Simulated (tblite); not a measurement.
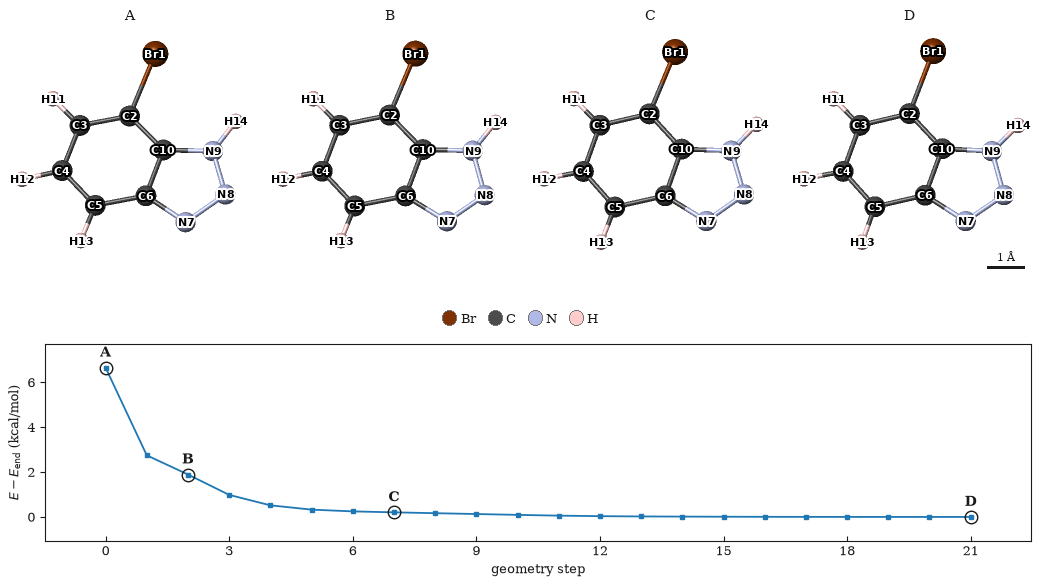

Frames of a relaxation of C6H4BrN3, marked on the history of the run. A ball-and-stick model, seen at a tilt.

These are results of GFN2-xTB geometry optimisation, gas phase in tblite 0.8.0, not measurements. 

What happens along the run?

After 21 geometry steps the energy has fallen by 6.66 kcal/mol. The atom that moves furthest after the best rigid fit is H14 (0.14 Å). By element the largest moves are H 0.14 Å, Br 0.10 Å, C 0.07 Å, N 0.05 Å. Near-neighbour distances that change, for instance: N7–N8 1.326 → 1.262 Å, N9–H14 1.046 → 1.008 Å, C4–H12 1.106 → 1.079 Å, C6–C10 1.399 → 1.420 Å. Bond angles that change, for instance: N8–N9–H14 128.9° → 121.6°, C10–N9–H14 122.4° → 128.9°, C3–C2–C10 122.2° → 118.0°. From step 0 to 2: N7 moves most (0.04 Å), energy −4.76 kcal/mol. From step 2 to 7: H14 moves most (0.06 Å), energy −1.69 kcal/mol. From step 7 to 21: Br1 moves most (0.06 Å), energy −0.21 kcal/mol.
